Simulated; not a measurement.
# Electron–phonon scattering in LiSc in the Bh ordering, part 2 of 5

Each step names its level of theory.

So far. Step 2 (Relaxation): The largest force is now zero by symmetry and the largest stress component 0.025 GPa. Step 3 (Tight relaxation): The largest force is now zero by symmetry and the largest stress component 9.5e-4 GPa, small enough for phonons. The relaxed cell has a = 3.145, c = 5.304 Å (conventional setting).

The structure was built from a prototype and need not be the compound's stable phase.

## 4. Phonons by linear response: q 2×2×1, k 6×6×3

Level of this step: DFT PBE, scalar-relativistic, plane waves, PAW.

Before any scattering is computed, the phonons show whether the structure is a minimum.

Input file input.yaml:

```yaml
crystal:
  lattice:
    - [3.1446469869, -2.838e-06, 0.0]
    - [-1.5723210357, 2.7233455956, 0.0]
    - [0.0, 0.0, 5.3037991763]
  atoms:
    - { symbol: Li, position: [0.3333333333, 0.6666666667, 0.25] }
    - { symbol: Sc, position: [0.6666666667, 0.3333333333, 0.75] }
kpoints:
  mp_grid: { grid: [6, 6, 3] }
hamiltonian:
  xc: pbe
scf:
  occupations: { method: methfessel_paxton, width: 0.2 }
output:
  eigenvalues: true
phonons:
  method: dfpt
  qmesh: [2, 2, 1]
  temperatures: { t_max: 1000, t_step: 50 }
  qpath:
    path:
      - [[0.0, 0.0, 0.0], [0.5, 0.0, 0.0], [0.33333333, 0.33333333, 0.0], [0.0, 0.0, 0.0], [0.0, 0.0, 0.5], [0.5, 0.0, 0.5], [0.33333333, 0.33333333, 0.5], [0.0, 0.0, 0.5]]
      - [[0.5, 0.0, 0.5], [0.5, 0.0, 0.0]]
      - [[0.33333333, 0.33333333, 0.5], [0.33333333, 0.33333333, 0.0]]
    npoints: 10
```

Run with:

```console
$ dft run input.yaml --threads 4 --pin off --max-ram 8192MiB --backend cpu --events-out ev --progress --plain --runs-dir out
```

Numbers of over 12 decimals in the logs are rounded to 6 here.

Log:

```text
[...]
Crystal: 2 atoms, lattice volume = 45.422 Å³
Basis set: ecut = 420 eV, 881 PW (Γ), exchange–correlation on 48×48×72 points (8 copies of the dense FFT grid, shifted against one another)
Bands: 11, of which v1, the nominal top of the filled ones, is band 7 counted from 1 (6 counted from 0)
Symmetry: 12 space group operations
k-points: 14 of 108 (time reversal used)
[...]
SCF iter   1: F=—  HF=-2340.077667 eV  |F-HF|=—  |Δ(HF+E_count)|=         —  Δρ=5.85e-3  dr2=3.19e-2  ethr=1.77e-3  ⟨swp⟩=3.7  Hψ=713  notcnv=0
[...]
SCF iter   8: F=-2340.070848 eV  HF=-2340.070848 eV  |F-HF|=9.09e-13  |Δ(HF+E_count)|=  1.36e-11  S|Δr|=    0.00e0  Δρ=1.87e-8  dr2=1.44e-13  ethr=1.00e-12  ⟨swp⟩=4.1  Hψ=529  notcnv=0
SCF 1 converged in 8 iterations: F = -2340.070848 eV  dr2 = 1.44e-13
[...]
phonons: the bands overlap, so this run is a metal and interpolates without the dipole-dipole term. If the crystal is really an insulator or semiconductor, its LO-TO splitting is missing
NSCF: frozen V_eff on 14 k-points
[...]
DFPT response loops at q = (0, 0, 0) (fractional): preconditioner auto → Kerker (q_TF=auto, 2.242 Å⁻¹) (partly filled bands, converged f_vac=0.000); β = 1.00, the filter's whole step (`scf.mixing.beta` (0.50) is not read by the response loops under this deck's `scf.mixing.preconditioner`; to damp them name `kerker` or `kerker_dos`, under which they read `scf.mixing.beta`, and type it under 1.00, their step now; both keys bind the ground state too); Broyden in place of MSR1
[...]
SCF converged after 8 iterations
Stability not checked: this state was not tested for a lower state beside it, because cold or Methfessel-Paxton smearing, or corrected tetrahedra, fill the levels in a way that the test cannot read (fill_not_monotonic; see scf.lower_state_search)
Free energy (F): -2340.070848 eV
[...]
Internal energy: -2340.057965 eV  (E = F + TS)
E sigma→0 (E₀):  -2340.067628 eV
Entropy (-TS):   -0.012883 eV (-6.442 meV/atom)
Fermi energy:    5.417727 eV
[...]
--- Band table (eV; the first three rows and the last of 14) ---
  k-point 0: bands = [... 3 lower, -22.6332, -22.6332, 0.9138, 4.6272, 5.3505, 7.0142, 7.0142, 8.5037]
  k-point 1: bands = [... 3 lower, -22.6332, -22.6332, 1.2897, 3.4174, 5.8633, 7.0205, 7.0205, 8.4844]
  k-point 2: bands = [... 3 lower, -22.7420, -22.6581, 1.5148, 5.0425, 5.3192, 6.5372, 7.4902, 8.3690]
  k-point 13: bands = [... 3 lower, -22.9292, -22.7897, 5.4887, 5.4979, 5.9411, 6.0469, 6.8604, 8.7561]
--- Phonons (Γ-DFPT): 4 representative perturbations + reference (Σ response iterations 13) ---
  ASR residual: 4.736e-5 → 0.000e0 eV/Å²; symmetrization residual: 1.807e-6 eV/Å²
  ASR residual per site (eV/Å²): 4.74e-5 1.45e-5
  Γ frequencies (cm⁻¹): 0.00 0.00 0.00 131.57 131.57 303.57
--- Phonons (arbitrary-q DFPT): 2 irreducible q on the 2×2×1 mesh ---
  q = [0.0000, 0.0000, 0.0000] (star 1, of the zone-centre solve; hermiticity 1.77e-6, symmetrization 9.21e-8): -0.00 0.00 0.00 131.57 131.57 303.57
  q = [0.0000, -0.5000, 0.0000] (star 3, 6 solved perturbations in 212 linear systems a pass and spin channel, the states on 40 of 108 k-point pairs; hermiticity 1.65e-7, symmetrization 6.41e-8): 57.82 96.84 216.42 231.81 278.17 291.95
  sum rule: each row above includes the acoustic sum rule's correction from the zone centre's row sums; it moved no ω² by more than (1.36 cm⁻¹)²
  mesh force constants: q→R imaginary residual 8.77e-18; ASR residual 4.736e-5 → 0.000e0 eV/Å²; symmetrization residual 1.776e-15 eV/Å²
  interpolated dispersion: 93 rows × 6 modes
  density of states and harmonic sums: on the 24×24×12 q-mesh, interpolated from the force constants of a 2×2×1 supercell (no non-analytic term)
  largest difference from the sums on the solved wave vectors: F 1.04e-1 eV, S 1.68e-4 and C_V 6.46e-5 eV/K
  zero-point energy: 0.068538 eV/cell   skipped modes (ω ≤ 0): 3   left out of the sums: 7.23e-5 of the cell's modes: C_V's classical limit lies that fraction below 3 k_B per atom; for a crystal, a wire or a layer, F and S can be off by more, and a phonons.interpolated_qmesh denser along its periods is the remedy for the sampling
```

The job ended after 4 s (4 threads of Intel Xeon Platinum 8488C (Sapphire Rapids), shared host; peak memory 0.52 GiB; 13 s of CPU time).

In the SCF lines HF is the Harris–Foulkes energy and dr2 the Hartree energy of the density residual, in eV; the loop may stop once dr2 is under the threshold and the program's other checks hold. Hψ counts applications of the Hamiltonian.

This step gave:

- zero point energy: 0.06854 eV/cell
- share of imaginary modes in the plain interpolation between solved wavevectors: 0
- highest frequency, solved or plainly interpolated: 303.6 cm⁻¹
- Debye temperature (second moment): 370 K

Solved on the 2×2×1 mesh alone; all other wavevectors are interpolated, and an axis with one point has no dispersion of its own. The phonon branches at the labelled points (cm⁻¹):

```csv
point,branch 1,branch 2,branch 3,branch 4,branch 5,branch 6
Γ,0,0,0,132,132,304
M,58,97,216,232,278,292
K,114,179,189,253,261,286
Γ,0,0,0,132,132,304
A,48,48,111,122,122,282
L,113,125,204,220,275,286
H,114,189,189,253,253,286
A,48,48,111,122,122,282
jump to L,113,125,204,220,275,286
M,58,97,216,232,278,292
jump to H,114,189,189,253,253,286
K,114,179,189,253,261,286
```

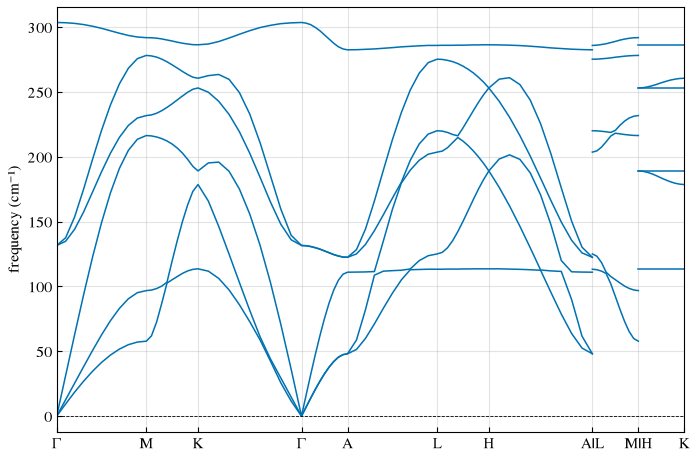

Phonon branches along the path.

Lowest modes at the softest wavevector of the mesh. Modes at q = (0.500, 0.500, 0.000), with each element's share of the kinetic energy:

| mode | frequency (cm⁻¹) | Li % | Sc % |
| --- | --- | --- | --- |
| 1 | 57.8 | 24 | 76 |
| 2 | 96.8 | 5 | 95 |
| 3 | 216.4 | 5 | 95 |
| 4 | 231.8 | 76 | 24 |
| 5 | 278.2 | 95 | 5 |
| 6 | 291.9 | 95 | 5 |

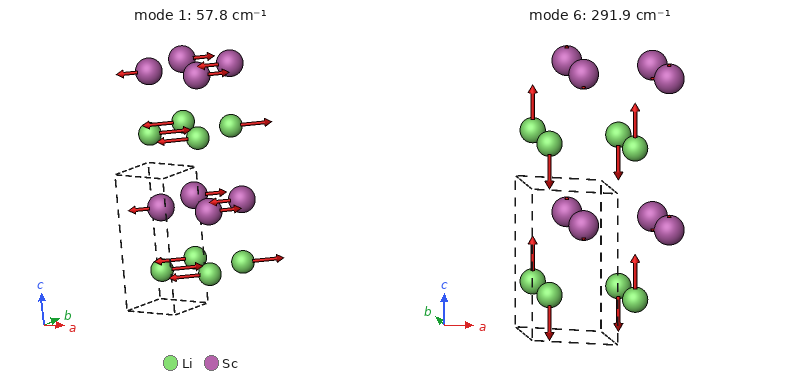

Displacement patterns of modes 1 and 6 at q = (0.500, 0.500, 0.000); arrows are exaggerated. 2×2×2 cells are drawn.

Among the solved wavevectors the lowest mode, translations apart, is 57.8 cm⁻¹, so these are real on this k mesh.

## 5. Electron–phonon run: q 2×2×1, k 6×6×3, scattering 12×12×8

The cheapest meshes give a first estimate and the cost of a run.

input.yaml, as its differences from that of step 4:

```diff
@@ -26 +26,5 @@
     npoints: 10
+  electrical_resistivity:
+    mesh: [12, 12, 8]
+    temperatures: [20.0, 50.0, 77.0, 100.0, 150.0, 200.0, 300.0, 400.0, 600.0, 800.0]
+  electron_occupations: "off"
```

Log:

```text
[...]
Crystal: 2 atoms, lattice volume = 45.422 Å³
Basis set: ecut = 420 eV, 881 PW (Γ), exchange–correlation on 48×48×72 points (8 copies of the dense FFT grid, shifted against one another)
Bands: 11, of which v1, the nominal top of the filled ones, is band 7 counted from 1 (6 counted from 0)
Symmetry: 12 space group operations
k-points: 14 of 108 (time reversal used)
[...]
SCF iter   1: F=—  HF=-2340.077667 eV  |F-HF|=—  |Δ(HF+E_count)|=         —  Δρ=5.85e-3  dr2=3.19e-2  ethr=1.77e-3  ⟨swp⟩=3.7  Hψ=713  notcnv=0
[...]
SCF iter   8: F=-2340.070848 eV  HF=-2340.070848 eV  |F-HF|=9.09e-13  |Δ(HF+E_count)|=  1.36e-11  S|Δr|=    0.00e0  Δρ=1.87e-8  dr2=1.44e-13  ethr=1.00e-12  ⟨swp⟩=4.1  Hψ=529  notcnv=0
SCF 1 converged in 8 iterations: F = -2340.070848 eV  dr2 = 1.44e-13
[...]
SCF iter   1: F=—  HF=-2340.077667 eV  |F-HF|=—  |Δ(HF+E_count)|=         —  Δρ=5.85e-3  dr2=3.19e-2  ethr=1.77e-3  ⟨swp⟩=3.7  Hψ=713  notcnv=0
[...]
SCF iter   8: F=-2340.070848 eV  HF=-2340.070848 eV  |F-HF|=0.00e0  |Δ(HF+E_count)|=  1.36e-11  S|Δr|=    0.00e0  Δρ=1.86e-8  dr2=1.45e-13  ethr=1.00e-12  ⟨swp⟩=2.0  Hψ=311  notcnv=0
SCF 2 converged in 8 iterations: F = -2340.070848 eV  dr2 = 1.45e-13
[...]
SCF converged after 8 iterations
[...]
Free energy (F): -2340.070848 eV
[...]
Internal energy: -2340.057965 eV  (E = F + TS)
E sigma→0 (E₀):  -2340.067628 eV
Entropy (-TS):   -0.012883 eV (-6.442 meV/atom)
Fermi energy:    5.417727 eV
[...]
--- Band table (eV; the first three rows and the last of 14) ---
  k-point 0: bands = [... 3 lower, -22.6332, -22.6332, 0.9138, 4.6272, 5.3505, 7.0142, 7.0142, 8.5037]
  k-point 1: bands = [... 3 lower, -22.6332, -22.6332, 1.2897, 3.4174, 5.8633, 7.0205, 7.0205, 8.4844]
  k-point 2: bands = [... 3 lower, -22.7420, -22.6581, 1.5148, 5.0425, 5.3192, 6.5372, 7.4902, 8.3690]
  k-point 13: bands = [... 3 lower, -22.9292, -22.7897, 5.4887, 5.4979, 5.9411, 6.0469, 6.8604, 8.7561]
[...]
ASR residual: 4.713e-5 → 0.000e0 eV/Å²; symmetrization residual: 1.226e-7 eV/Å²
  ASR residual per site (eV/Å²): 4.71e-5 1.46e-5
  Γ frequencies (cm⁻¹): 0.00 0.00 0.00 131.57 131.57 303.57
--- Phonons (arbitrary-q DFPT): 2 irreducible q on the 2×2×1 mesh ---
[...]
interpolated dispersion: 93 rows × 6 modes
[...]
--- Electrical resistivity: potentials and phonons of a 2×2×1 supercell ---
  scattering by harmonic phonons alone, with no dipole-dipole term; scattering by other electrons, impurities, surfaces and spin disorder is left out, and so is spin–orbit coupling
  the resistivity is that of a variational response, whose dependence on the energy is improved iteratively
  at the Fermi level of each mesh (of a tensor a third of its trace):
           mesh   spin    states/(eV spin)  plasma energy (eV)         λ      λ_tr    ħω_log (meV)
        12×12×8                     1.1796              2.5026    0.6389    0.5692          11.303
          6×6×4                     1.2338              2.1166    0.7362    0.6268          11.159
  resistivity on the deck's mesh, µΩ·cm:
     T (K)       trace/3  mesh converged            xx            yy            zz    lowest order   relaxation time
     20.00     3.6773e-1              no     3.9227e-1     3.9227e-1     3.1865e-1       9.6934e-1         3.8329e-1
     50.00      6.9837e0              no      6.9749e0      6.9749e0      7.0011e0        9.5953e0          6.7813e0
     77.00      1.6517e1              no      1.6432e1      1.6432e1      1.6687e1        2.0151e1          1.5963e1
    100.00      2.5197e1              no      2.4988e1      2.4988e1      2.5616e1        2.9604e1          2.4375e1
    150.00      4.4293e1              no      4.3599e1      4.3599e1      4.5680e1        5.0369e1          4.2938e1
    200.00      6.3098e1              no      6.1781e1      6.1781e1      6.5732e1        7.1012e1          6.1250e1
    300.00      9.9228e1              no      9.6602e1      9.6602e1      1.0448e2        1.1141e2          9.6524e1
    400.00      1.3241e2              no      1.2874e2      1.2874e2      1.3975e2        1.4946e2          1.2908e2
    600.00      1.8707e2              no      1.8325e2      1.8325e2      1.9469e2        2.1601e2          1.8314e2
    800.00      2.2655e2              no      2.2545e2      2.2545e2      2.2877e2        2.7068e2          2.2274e2
  mean free path at 20 K (of a tensor a third of its trace): 1510 nm by what each carries, 531 by the Fermi surface alone
[...]
Hall coefficient in a weak field at 77 K (a third of the trace): 5.095e-10 m³/C (as a tensor it moves by 48.0 % between the two finest meshes); by each state's relaxation time: 4.900e-10 m³/C; by a constant relaxation time: 2.437e-10 m³/C
[...]
the resistivity times a path that all electrons share, by the Fermi surface of the deck's mesh alone (a third of the trace): 1.906e-15 Ω·m²
  not converged in the mesh (λ; λ_tr; the resistivity at 20 K by 227.39 %; the resistivity at 50 K by 196.93 %; the resistivity at 77 K by 200.64 %; the resistivity at 100 K by 200.41 %; the resistivity at 150 K by 194.29 %; the resistivity at 200 K by 187.19 %; the resistivity at 300 K by 173.74 %; the resistivity at 400 K by 158.81 %; the resistivity at 600 K by 127.25 %; the resistivity at 800 K by 101.42 %): betw [...]
  vibrations of 4 cells: unjudged by the run; compare a larger repeat
  the changes of the potential over all sites missed a rigid shift's by 0.00 % (the site terms' by 0.01 %)
  between the force constants' wavevectors the phonons are obtained by Fourier interpolation alone: phonons.electron_occupations is off
```

Elapsed: 19 s, on 4 threads; peak memory 0.67 GiB.

Numbers from this step:

```
resistivity at 300 K                 : 99.23 μΩ cm, mean of the axes
coupling constant λ                  : 0.6389
density of states at the Fermi level : 1.18 states/eV a spin and cell
log mean phonon energy ħω_log        : 11.3 meV
transport coupling constant λ_tr     : 0.5874, 0.5874, 0.5327 (xx, yy, zz)
Drude plasma energy                  : 2.596, 2.596, 2.305 eV (xx, yy, zz)
resistivity times mean free path     : 16.99, 16.99, 23.2 × 10⁻¹⁶ Ω m² (xx, yy, zz)
second-moment phonon energy ħω₂      : 15.43 meV, from the broadened α²F curve
coupling λ by branch                 : 0.356, 0.135, 0.0703, 0.0306, 0.0276, 0.0192 (branches by rank of frequency)
```

Some points of the scattering mesh along the symmetry lines, up to three branches each (those of largest λ), at most 39 rows; the frequencies are those of the scattering step, which can differ from the solved and plainly interpolated ones; single rows converge slowly. Mode couplings:

```
    q1      q2     q3  branch  ħω (meV)      λ_q  half width (meV)
0.3333       0      0       1      6.24      2.2             0.317
0.3333       0      0       2      9.94    0.164            0.0601
0.3333       0      0       3     22.98    0.146             0.286
0.3333  0.3333      0       1     14.09    0.503              0.37
0.3333  0.3333      0       2     22.15    0.277             0.504
0.3333  0.3333      0       3     23.45     0.28              0.57
     0       0  0.125       3      4.95    0.232            0.0211
     0       0  0.125       4     16.17    0.111             0.107
     0       0  0.125       5     16.17    0.111             0.107
0.0833       0    0.5       1      7.02    0.158            0.0288
0.0833       0    0.5       2      9.12   0.0944            0.0291
0.0833       0    0.5       3     13.78   0.0677            0.0476
0.4167       0    0.5       1     14.03   0.0444            0.0324
0.4167       0    0.5       2     15.06   0.0548             0.046
0.4167       0    0.5       6     35.42  0.00439            0.0204
  0.25    0.25    0.5       1     14.05   0.0944             0.069
  0.25    0.25    0.5       2     19.14   0.0347            0.0471
  0.25    0.25    0.5       3     24.87   0.0207            0.0475
   0.5       0  0.375       1     13.76   0.0454            0.0318
   0.5       0  0.375       2     14.25   0.0535            0.0402
   0.5       0  0.375       6     35.57  0.00343            0.0161
0.3333  0.3333    0.5       1     14.09    0.327              0.24
0.3333  0.3333    0.5       2     23.45   0.0382            0.0777
0.3333  0.3333    0.5       3     23.45   0.0382            0.0777
0.3333  0.3333      0       1     14.09    0.503              0.37
0.3333  0.3333      0       2     22.15    0.277             0.504
0.3333  0.3333      0       3     23.45     0.28              0.57
```

By its own test the run is not converged in the mesh. λ = 0.639 and 99.2 μΩ cm at 300 K. The run's own test puts 174 % between its two finest meshes on the component of the resistivity at 300 K that moves most, so it is not converged. By the run's own test λ moves by 15 % between its two finest scattering meshes.

(Continued in part 3 of 5.)

[Logs are printed without paths, hosts, clocks, repeated set-up lines and the standing remarks that a program may print on its own settings, such as how far it seeks lower states.]

[Hosts, paths, dates, database ids (printed as entryN), source tags and the programs' standing remarks are cut or masked in the printed files.]
